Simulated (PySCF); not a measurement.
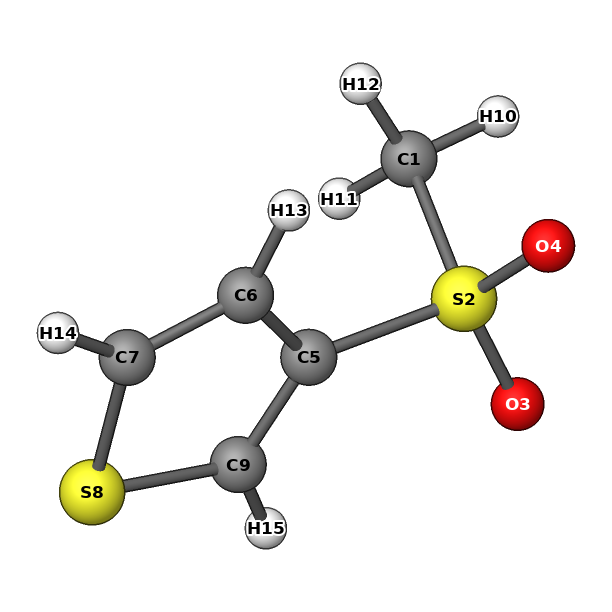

The questions are on ESP-fitted charges. The geometry was computed by an optimisation with GFN2-xTB. No frequency run is at hand to confirm it as a minimum. Method: PBE0/pcSseg-1, gas phase (PySCF 2.14.0).

Give the ESP-fitted charges atom by atom.

| atom | value (e) |
| --- | --- |
| C1 | −0.66 |
| S2 | 1.09 |
| O3 | −0.55 |
| O4 | −0.53 |
| C5 | −0.06 |
| C6 | −0.22 |
| C7 | −0.23 |
| S8 | 0.10 |
| C9 | −0.24 |
| H10 | 0.24 |
| H11 | 0.19 |
| H12 | 0.20 |
| H13 | 0.19 |
| H14 | 0.22 |
| H15 | 0.23 |

The PBE0/pcSseg-1 NMR shielding run behind this (15 atoms in its input) took 33 s on one thread (processor not recorded).
